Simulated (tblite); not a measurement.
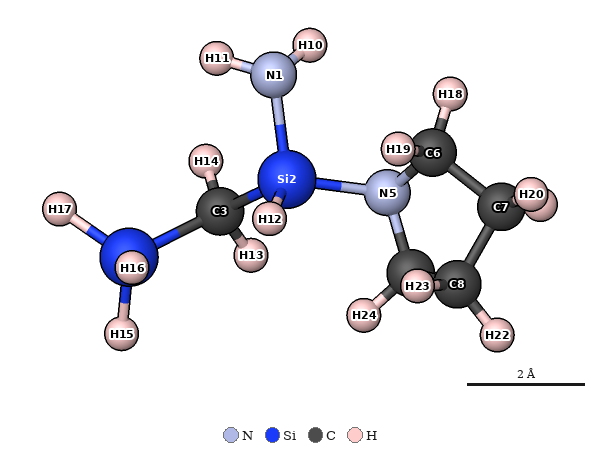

The structure as given in the input (ball-and-stick view, seen at a tilt; atoms are numbered from 1 in the order of the input). Bond lengths as drawn: C–C 1.52 to 1.53 Å, C–H 1.09 to 1.13 Å, C–N 1.44 Å, C–Si 1.86 to 1.87 Å, H–N 1.03 to 1.05 Å, H–Si 1.46 to 1.48 Å and N–Si 1.77 to 1.81 Å.

**C₅H₁₆N₂Si₂: geometry relaxation (part 1 of 2)**

- system: C₅H₁₆N₂Si₂
- method: GFN2-xTB geometry optimisation, gas phase (tblite 0.8.0)

It belongs to a series of runs on one base structure; here: constitutional isomer.

**The program's output**
```
step      E/eV     max force
  0    -766.81917    2.460
  1    -767.05223    0.919
  2    -767.11668    0.521
  3    -767.14771    0.556
  4    -767.18557    0.580
  5    -767.21673    0.343
  6    -767.24314    0.405
  7    -767.26995    0.404
  8    -767.29239    0.435
  9    -767.30970    0.273
 10    -767.32593    0.265
 11    -767.34357    0.298
 12    -767.36361    0.395
 13    -767.38110    0.257
 14    -767.39232    0.229
 15    -767.40032    0.211
 16    -767.40921    0.306
 17    -767.41905    0.283
 18    -767.42821    0.211
 19    -767.43578    0.186
 20    -767.44225    0.245
 21    -767.44835    0.231
 22    -767.45356    0.155
 23    -767.45798    0.163
 24    -767.46254    0.172
 25    -767.46749    0.210
 26    -767.47212    0.149
 27    -767.47618    0.144
 28    -767.48024    0.141
 29    -767.48499    0.233
 30    -767.49008    0.227
 31    -767.49406    0.136
 32    -767.49660    0.111
 33    -767.49858    0.089
 34    -767.50062    0.112
 35    -767.50241    0.069
 36    -767.50363    0.058
 37    -767.50449    0.072
 38    -767.50530    0.110
 39    -767.50618    0.096
 40    -767.50712    0.044
 41    -767.50756    0.036
 42    -767.50797    0.040
 43    -767.50838    0.043
 44    -767.50882    0.036
 45    -767.50922    0.042
 46    -767.50958    0.057
 47    -767.50995    0.059
 48    -767.51036    0.045
 49    -767.51082    0.049
 50    -767.51130    0.047
 51    -767.51184    0.057
 52    -767.51254    0.066
 53    -767.51348    0.069
 54    -767.51459    0.066
 55    -767.51568    0.083
 56    -767.51677    0.085
 57    -767.51809    0.093
 58    -767.51979    0.109
 59    -767.52188    0.107
 60    -767.52396    0.123
 61    -767.52583    0.109
 62    -767.52761    0.112
 63    -767.52954    0.093
 64    -767.53165    0.090
 65    -767.53351    0.099
 66    -767.53584    0.089
 67    -767.53822    0.117
 68    -767.53950    0.173
 69    -767.54235    0.090
 70    -767.54414    0.081
 71    -767.54627    0.072
 72    -767.54790    0.079
 73    -767.54953    0.076
 74    -767.55071    0.070
 75    -767.55147    0.062
 76    -767.55217    0.059
 77    -767.55295    0.055
 78    -767.55382    0.056
 79    -767.55489    0.071
 80    -767.55603    0.079
 81    -767.55754    0.083
 82    -767.55914    0.094
 83    -767.56077    0.076
 84    -767.56244    0.078
 85    -767.56383    0.109
 86    -767.56582    0.102
 87    -767.56848    0.083
 88    -767.57036    0.081
 89    -767.57178    0.079
 90    -767.57406    0.066
 91    -767.57594    0.075
 92    -767.57792    0.073
 93    -767.57939    0.065
 94    -767.58032    0.069
 95    -767.58084    0.049
 96    -767.58131    0.053
 97    -767.58184    0.043
 98    -767.58269    0.056
 99    -767.58321    0.057
100    -767.58413    0.062
101    -767.58522    0.072
102    -767.58669    0.087
103    -767.58815    0.087
104    -767.58939    0.072
105    -767.59040    0.064
106    -767.59133    0.065
107    -767.59224    0.058
108    -767.59296    0.061
109    -767.59356    0.039
110    -767.59414    0.051
111    -767.59496    0.053
112    -767.59574    0.049
113    -767.59628    0.051
114    -767.59660    0.037
115    -767.59689    0.037
116    -767.59728    0.047
117    -767.59773    0.055
118    -767.59811    0.044
119    -767.59843    0.038
120    -767.59880    0.041
121    -767.59930    0.047
122    -767.59991    0.050
123    -767.60041    0.049
124    -767.60082    0.039
125    -767.60116    0.051
126    -767.60156    0.055
127    -767.60206    0.056
128    -767.60259    0.046
129    -767.60305    0.049
130    -767.60348    0.049
131    -767.60393    0.050
132    -767.60452    0.039
133    -767.60508    0.054
134    -767.60550    0.057
135    -767.60604    0.049
136    -767.60669    0.054
137    -767.60739    0.055
138    -767.60787    0.049
139    -767.60831    0.051
140    -767.60874    0.042
141    -767.60927    0.044
142    -767.60987    0.048
143    -767.61054    0.061
144    -767.61122    0.065
145    -767.61215    0.076
146    -767.61322    0.092
147    -767.61429    0.076
148    -767.61517    0.070
149    -767.61594    0.068
150    -767.61679    0.079
151    -767.61815    0.071
152    -767.62119    0.087
153    -767.62236    0.077
154    -767.62354    0.072
155    -767.62475    0.111
156    -767.62611    0.054
157    -767.62719    0.064
158    -767.62837    0.069
159    -767.62902    0.077
160    -767.62938    0.084
161    -767.63011    0.051
162    -767.63048    0.030
163    -767.63077    0.036
164    -767.63097    0.028
165    -767.63113    0.028
166    -767.63126    0.023
167    -767.63137    0.021
168    -767.63148    0.022
169    -767.63162    0.025
170    -767.63179    0.026
171    -767.63197    0.025
172    -767.63218    0.031
173    -767.63242    0.026
174    -767.63266    0.028
175    -767.63289    0.031
176    -767.63312    0.032
177    -767.63338    0.037
178    -767.63369    0.034
179    -767.63400    0.037
180    -767.63425    0.034
181    -767.63440    0.027
182    -767.63452    0.027
183    -767.63465    0.028
184    -767.63478    0.031
185    -767.63493    0.029
186    -767.63508    0.029
187    -767.63521    0.022
188    -767.63535    0.027
189    -767.63551    0.028
190    -767.63570    0.035
191    -767.63592    0.037
192    -767.63615    0.036
193    -767.63637    0.033
194    -767.63664    0.034
195    -767.63700    0.041
196    -767.63747    0.044
197    -767.63791    0.048
198    -767.63822    0.032
199    -767.63845    0.031
200    -767.63870    0.031
201    -767.63902    0.042
202    -767.63929    0.034
203    -767.63952    0.030
204    -767.63971    0.032
205    -767.63988    0.037
206    -767.64006    0.030
207    -767.64023    0.023
208    -767.64040    0.023
209    -767.64054    0.021
210    -767.64067    0.019
211    -767.64077    0.020
212    -767.64087    0.017
213    -767.64096    0.018
214    -767.64104    0.015
215    -767.64110    0.013
216    -767.64114    0.013
217    -767.64118    0.014
218    -767.64122    0.013
219    -767.64126    0.011
220    -767.64130    0.017
221    -767.64133    0.019
222    -767.64138    0.018
223    -767.64142    0.012
224    -767.64145    0.010
225    -767.64147    0.007
```

**Trajectory as extended XYZ (Å, eV, eV/Å), 9 of the 226 frames kept, from step=0 to step=225**
```
25
Properties=species:S:1:pos:R:3:forces:R:3 step=0 energy=-766.81917
N     1.0084   -0.9436    2.1372   -0.0860  -0.7060  -1.2090
Si    0.7654   -0.0953    0.5568   -0.5200  -1.4240   1.1990
C     2.1983   -0.5898   -0.5397   -0.3770  -0.8890  -0.9950
Si    3.5135    0.7194   -0.6263    0.8450   0.4160   0.0530
N    -0.8044   -0.6543   -0.0527    2.3760   0.2180   0.5970
C    -1.7796   -0.4482    0.9844   -0.7360   0.1550   0.7090
C    -3.0167    0.0274    0.2392   -0.1350   0.0650   0.1480
C    -2.3399    0.9763   -0.7428   -0.2230   0.4470  -0.0810
C    -1.2370    0.0371   -1.2338   -1.1230   0.1670  -0.6680
H     0.5999   -1.9148    2.0840    0.6190   1.4230   0.2200
H     2.0100   -1.0452    2.3674   -0.9000   0.0800  -0.1190
H     0.7120    1.3492    0.7675    0.0570   0.1250   0.2140
H     1.8177   -0.7644   -1.5732    0.3220  -0.0700   0.7000
H     2.6293   -1.5422   -0.1862   -0.2740   0.3900  -0.2620
H     3.7494    1.0118   -2.0394    0.1050   0.1020  -0.0640
H     3.0920    1.9462    0.0566    0.1040   0.0070  -0.0380
H     4.7770    0.2495   -0.0079   -0.2620   0.1000  -0.1030
H    -1.9453   -1.3762    1.5601    0.1700   0.4500  -0.1220
H    -1.4465    0.3867    1.6445   -0.3850  -0.7230   0.1410
H    -3.7405    0.5281    0.8948    0.0540  -0.3470  -0.2560
H    -3.4403   -0.8335   -0.3109   -0.1580   0.5410   0.3480
H    -3.0201    1.2902   -1.5547    0.4320   0.1520   0.4050
H    -1.9066    1.8454   -0.1717   -0.4840  -0.6600  -0.7580
H    -0.4593    0.5524   -1.7885    0.1930  -0.0930   0.0380
H    -1.7477   -0.6881   -1.8982    0.3870   0.0760  -0.0980
25
Properties=species:S:1:pos:R:3:forces:R:3 step=28 energy=-767.48024
N     0.9682   -0.9783    2.1662   -0.0190   0.0210   0.0230
Si    0.8640   -0.0885    0.6899   -0.0500   0.1020  -0.0760
C     2.1751   -0.5048   -0.6338   -0.0550  -0.0340  -0.0370
Si    3.6064    0.7299   -0.7478   -0.0130   0.0050  -0.0130
N    -0.7174   -0.4141    0.0913    0.0260  -0.0030  -0.0100
C    -1.8552   -0.5162    0.9993    0.0570   0.0220  -0.0040
C    -3.0620    0.0855    0.2607    0.0610  -0.0340  -0.0320
C    -2.4183    0.9209   -0.8466    0.0580  -0.0510  -0.0260
C    -1.2038    0.0562   -1.1902    0.0310  -0.0140   0.0270
H     0.5234   -1.8785    2.2281   -0.0070  -0.0200  -0.0360
H     1.8631   -1.0101    2.6229    0.0260   0.0050   0.0190
H     1.0821    1.3144    1.1050   -0.0790  -0.0350   0.0710
H     1.6971   -0.5824   -1.6074   -0.0280   0.0050  -0.0390
H     2.5969   -1.4898   -0.4360   -0.0630  -0.0320   0.0180
H     3.9617    1.0251   -2.1347   -0.0090  -0.0310  -0.1370
H     3.2636    1.9977   -0.1136    0.0050   0.1060   0.0520
H     4.7943    0.1783   -0.1019    0.0850  -0.0430   0.0990
H    -2.0262   -1.5663    1.2667   -0.0430   0.0610  -0.0240
H    -1.6429    0.0332    1.9182   -0.0030  -0.0310   0.0250
H    -3.7028    0.6630    0.9277    0.0620  -0.0160  -0.0770
H    -3.6539   -0.7125   -0.1897   -0.0460   0.0190   0.0180
H    -3.0692    1.0788   -1.7061   -0.0280  -0.0200   0.0580
H    -2.1004    1.8924   -0.4632    0.0440  -0.0690   0.0120
H    -0.4217    0.5879   -1.7319   -0.0630   0.0390   0.0200
H    -1.5331   -0.7977   -1.8065    0.0490   0.0500   0.0700
25
Properties=species:S:1:pos:R:3:forces:R:3 step=56 energy=-767.51677
N     0.9674   -0.9621    2.1847    0.0220   0.0160  -0.0340
Si    0.8499   -0.0184    0.7402   -0.0320   0.0540  -0.0010
C     2.1005   -0.4098   -0.6446    0.0010   0.0110   0.0210
Si    3.6229    0.7080   -0.7700    0.0370   0.0010   0.0220
N    -0.7018   -0.4056    0.1163    0.0040   0.0120  -0.0280
C    -1.8589   -0.5823    0.9805    0.0200   0.0090  -0.0030
C    -3.0457    0.0920    0.2715   -0.0270  -0.0280   0.0200
C    -2.4008    0.8929   -0.8563   -0.0040  -0.0020   0.0150
C    -1.1711    0.0475   -1.1743   -0.0010   0.0040  -0.0210
H     0.6498   -1.9180    2.1460    0.0320   0.0240   0.0170
H     1.8424   -0.9132    2.6790   -0.0120  -0.0350   0.0370
H     1.0130    1.3623    1.2338    0.0080   0.0000  -0.0120
H     1.5796   -0.3996   -1.5998    0.0290  -0.0270  -0.0170
H     2.4454   -1.4336   -0.4991   -0.0010  -0.0260  -0.0810
H     4.0820    0.8165   -2.1609   -0.0210  -0.0380  -0.0030
H     3.3593    2.0656   -0.2888   -0.0220  -0.0030   0.0090
H     4.7088    0.1198    0.0205    0.0200   0.0300   0.0410
H    -2.0491   -1.6508    1.1374   -0.0190   0.0110  -0.0240
H    -1.6631   -0.1344    1.9550    0.0080  -0.0110   0.0130
H    -3.6217    0.7148    0.9517   -0.0200   0.0280   0.0120
H    -3.7114   -0.6577   -0.1534   -0.0360  -0.0640   0.0180
H    -3.0634    1.0219   -1.7099    0.0140   0.0130  -0.0190
H    -2.0858    1.8726   -0.4973    0.0170   0.0200   0.0070
H    -0.4059    0.6125   -1.7026    0.0290   0.0020   0.0050
H    -1.4534   -0.8167   -1.7930   -0.0450   0.0010   0.0070
25
Properties=species:S:1:pos:R:3:forces:R:3 step=84 energy=-767.56244
N     1.0519   -0.8738    2.1039   -0.0040   0.0220  -0.0300
Si    0.8078    0.0195    0.6413    0.0340   0.0100  -0.0100
C     2.0480   -0.3418   -0.7581    0.0330   0.0100  -0.0060
Si    3.6770    0.6096   -0.6401    0.0090   0.0270   0.0180
N    -0.7288   -0.4748    0.0501    0.0260  -0.0540   0.0270
C    -1.8661   -0.7136    0.9250   -0.0020  -0.0310   0.0160
C    -3.0482    0.0947    0.3489    0.0240  -0.0230   0.0310
C    -2.4085    0.9234   -0.7654   -0.0600   0.0330   0.0350
C    -1.2568    0.0233   -1.2004   -0.0220   0.0070   0.0450
H     1.0614   -1.8800    2.0435   -0.0440   0.0200  -0.0030
H     1.8197   -0.5727    2.6812   -0.0070  -0.0150  -0.0080
H     0.9336    1.4226    1.0816   -0.0500  -0.0110   0.0030
H     1.5904   -0.1050   -1.7184    0.0430  -0.0400   0.0130
H     2.2506   -1.4136   -0.7778    0.0160   0.0270  -0.0260
H     4.5548    0.2598   -1.7640    0.0000  -0.0300   0.0180
H     3.4076    2.0479   -0.7102    0.0080   0.0180   0.0120
H     4.3817    0.3255    0.6169   -0.0440  -0.0290  -0.0380
H    -2.1121   -1.7827    0.9342    0.0400  -0.0030  -0.0240
H    -1.6070   -0.4253    1.9426   -0.0420   0.0260   0.0010
H    -3.5384    0.7093    1.1033    0.0630  -0.0050  -0.0240
H    -3.7936   -0.5837   -0.0717    0.0260   0.0450   0.0140
H    -3.1041    1.1655   -1.5646   -0.0220  -0.0250  -0.0700
H    -1.9966    1.8485   -0.3639   -0.0040   0.0510   0.0410
H    -0.4938    0.5519   -1.7678   -0.0380  -0.0090  -0.0210
H    -1.6414   -0.8101   -1.8033    0.0170  -0.0200  -0.0130
```

The GFN2-xTB geometry optimisation behind this (25 atoms in its input) took 2.7 s on one thread of Arm Neoverse V1, with a peak memory of 0.17 GiB. The host was shared, so the time is rough.
